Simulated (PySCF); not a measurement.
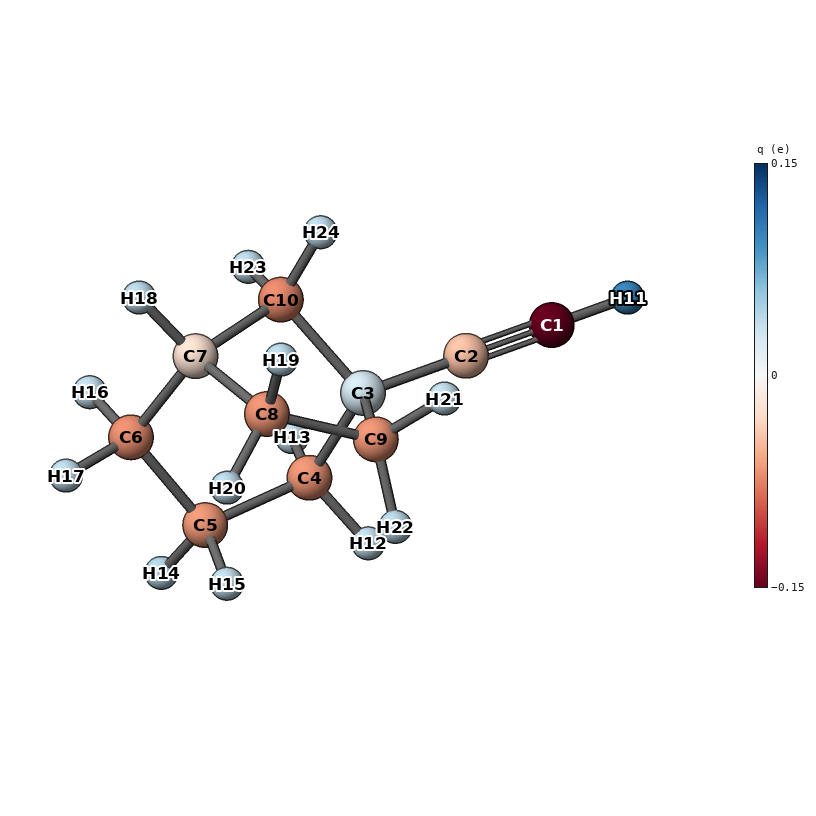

Atoms are coloured by their Hirshfeld charges. The geometry was computed by an optimisation with PBE0-D3(BJ)/def2-SVP. No frequency run is at hand to confirm it as a minimum. Method: PBE0/pcSseg-1 in acetonitrile (IEF-PCM) (PySCF 2.14.0).

List the Hirshfeld charges.

```tsv
atom	value (e)
C1	−0.15
C2	−0.04
C3	0.03
C4	−0.07
C5	−0.07
C6	−0.07
C7	−0.02
C8	−0.07
C9	−0.07
C10	−0.07
H11	0.10
H12	0.04
H13	0.04
H14	0.04
H15	0.04
H16	0.04
H17	0.04
H18	0.04
H19	0.04
H20	0.04
H21	0.04
H22	0.04
H23	0.04
H24	0.04
```

The PBE0/pcSseg-1 NMR shielding run behind this (24 atoms in its input) needed 56 s (wall time) on one thread (processor not recorded).
